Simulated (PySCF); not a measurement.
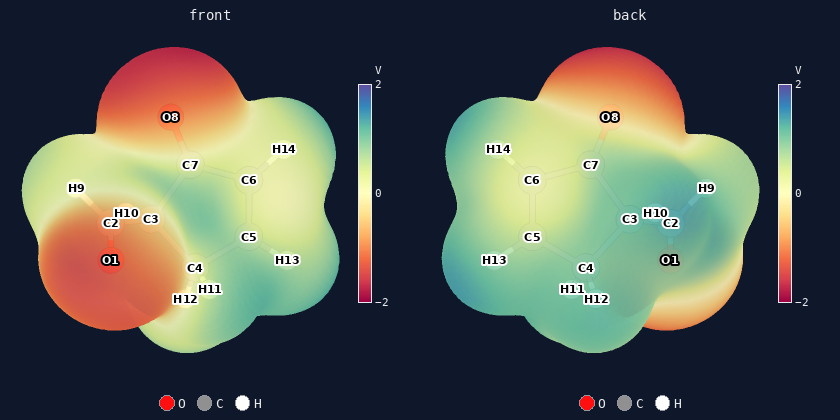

The picture shows: C6H6O2. The electrostatic potential painted on the density surface at 0.002 e/bohr³, seen from the front and from behind; red is negative and blue positive.

Geometry: GFN2-xTB, MD frame at 250 fs, 400 K.

Level of theory: PBE0/pcSseg-1, SCF density, gas phase, non-relativistic in PySCF.

```xyz
14

O     1.5556   -0.1594   -2.2986
C     1.4978    0.3817   -1.2426
C     0.8941   -0.2222    0.0837
C     0.3120   -1.6146   -0.0686
C    -0.9658   -1.5237    0.6572
C    -1.3925   -0.3229    0.9937
C    -0.3493    0.6048    0.5412
O    -0.3313    1.8387    0.5717
H     1.9911    1.4173   -1.1154
H     1.5885   -0.0997    0.8388
H    -0.0503   -1.9427   -1.0316
H     0.9313   -2.3998    0.4059
H    -1.5289   -2.4392    0.9502
H    -2.3016   -0.0319    1.5321
```

> Where is the surface potential most negative and most positive?

The most negative region (about −1.7 V) lies over O8, the most positive (about +1.4 V) over H10 and H13. O8 is a likely acceptor of a hydrogen bond.

The PBE0/pcSseg-1 NMR shielding run behind this (14 atoms in its input) took 24 s (wall time) on one thread of Arm Neoverse V1, with a peak memory of 0.74 GiB. The host was shared with other jobs.
